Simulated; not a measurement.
## Electronic structure of Ge$_{3}$O$_{2}$ (triplet) in real space

```xyz
5

Ge    1.3738    0.0858    0.7968
Ge   -0.1749    0.7873   -1.3710
Ge   -1.1988   -0.8731    0.5743
O     0.4072   -0.9534   -0.5993
O    -0.4072    0.9534    0.5992
```

Geometry: B3LYP-D4/def2-SVP.

Computed with UKS PBE0-D4/def2-TZVP.

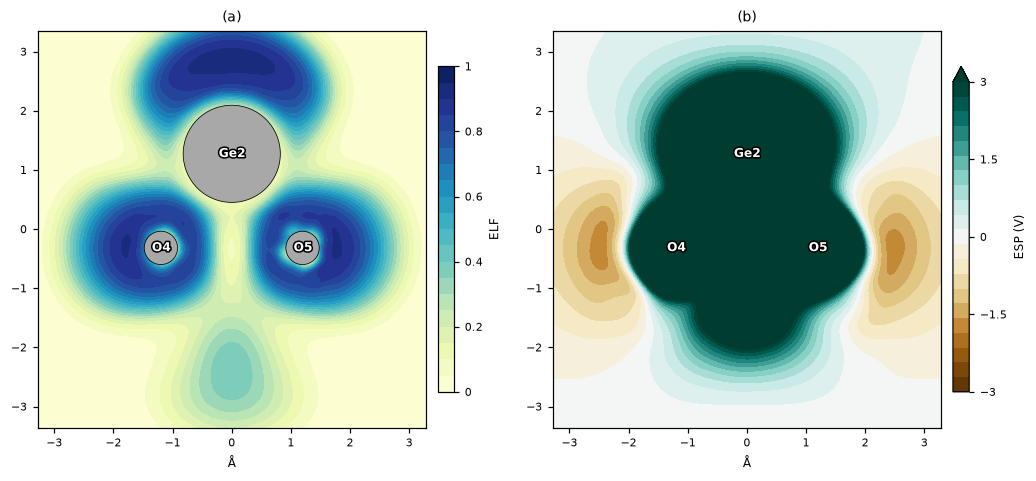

Figure 1. (a) ELF; (b) electrostatic potential on the plane of atoms O4, Ge2 and O5. Grey discs cover the atomic cores in the ELF map.

Q: Interpret the plot.

A:
- The plane passes through Ge and O nuclei.
- Ge–O (1.99 Å): the ELF peaks at about 0.85 in the valence shell of O, 0.6 Å from its nucleus, and is about 0.35 at the midpoint.
- The ELF also peaks beside O5 and O4, away from the bonds: non-bonding electrons, paired or unpaired.
- In this plane, outside the dense part of the molecule, the potential is most negative (−1.7 V) near O4 and O5.

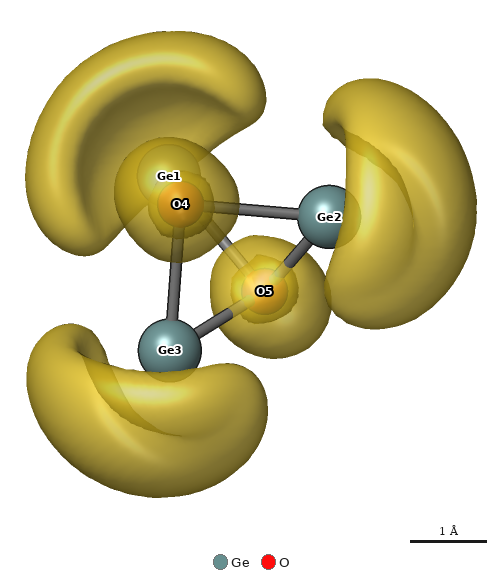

Figure 2. Isosurface of the electron localisation function at 0.75 (yellow), seen at an oblique angle. Only the valence region is drawn (cores and ρ < 0.01 e/Å³ removed).

Q: What do the ELF domains correspond to?

A: The surface consists of three lobes on Ge, pointing away from the bonds (non-bonding electrons) and two regions wrapped around O (the valence shell of each).

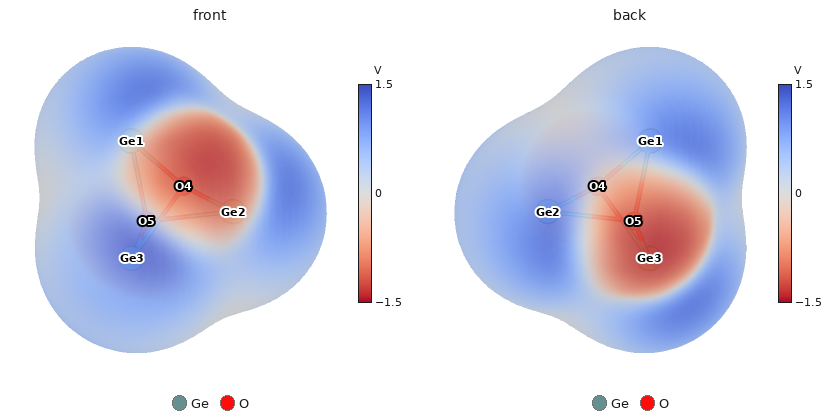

Figure 3. The electrostatic potential painted on the density surface at 0.002 e/bohr³, seen from the front and from behind; red is negative and blue positive.

Q: Describe the electrostatic potential map.

A: The most negative region (about −1.3 V) lies over O4 and O5, the most positive (about +1.1 V) over Ge1, Ge2 and Ge3.

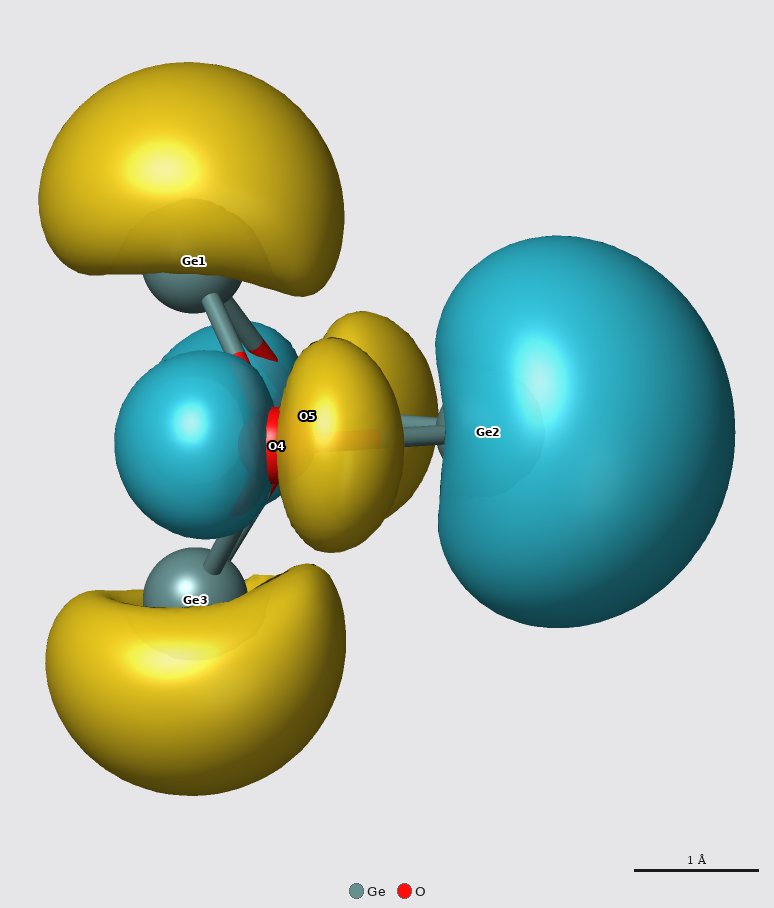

Figure 4. The HOMO (β) at ±0.08 Å⁻³ᐟ² (yellow and cyan are the two phases), seen across its widest extent.

Q: Where does this orbital lie, and at what energy?

A: By Hirshfeld shares it lies mainly on Ge2 (about 45 %), O4 (about 15 %), O5 (about 15 %), Ge1 (about 15 %) and Ge3 (about 15 %). It is one of a degenerate set, so its orientation is arbitrary. Its energy is −7.95 eV.

The PBE0-D4/def2-TZVP single point behind this (5 atoms in its input) took 8 s of wall time on 4 threads of Arm Neoverse V2. The command was `dft run in.yaml --threads 4 --pin off --events-out ev --progress --plain --max-ram 4787MiB`. The host was shared, and the program was a development build.
